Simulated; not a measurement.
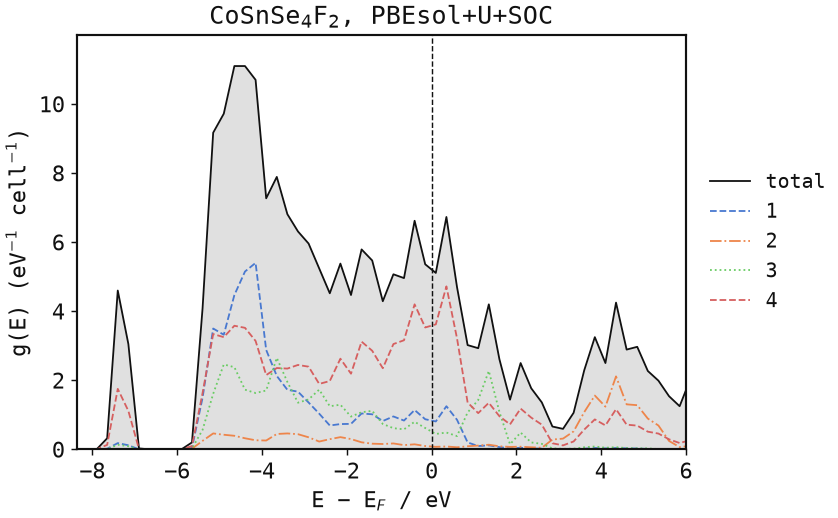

Density of states. Energies are counted from the Fermi level. The partial curves are projected on Löwdin-orthogonalised atomic shells.

Structure: CoSnSe₄F₂, space group P1, 8 atoms in the cell, a cell with substituted atoms.

Method: DFT with PBEsol, PAW plane waves, spin-orbit coupling, Ueff = 3.36 eV on Co d, 4×4×3 k mesh, 420 eV cutoff, Fermi-Dirac smearing of 0.1 eV.

Assign each number in the legend. The candidates: Co 3d, F 2p, Se 4p, Sn 5p.

Answer. 1 is F 2p; 2 is Sn 5p; 3 is Co 3d; 4 is Se 4p.

Metal or insulator, and how many states lie at the Fermi level?

Answer. It is a metal. The density of states at the Fermi level is about 5.2 per eV and cell (mean within 0.25 eV), or 0.65 per atom.

The run is magnetic, with a net spin moment of 1.3 μB a cell, so time reversal doesn't pair the spinor levels. The structure was built from a prototype or by substitution, so it need not be a known phase. The atoms aren't at rest in this cell (largest force 3.6 eV/Å), so the relaxed material can differ.

Run time: the run behind this (8 atoms in its input) took 3.7 min of wall time on 4 threads (processor not recorded). The program was a development build.
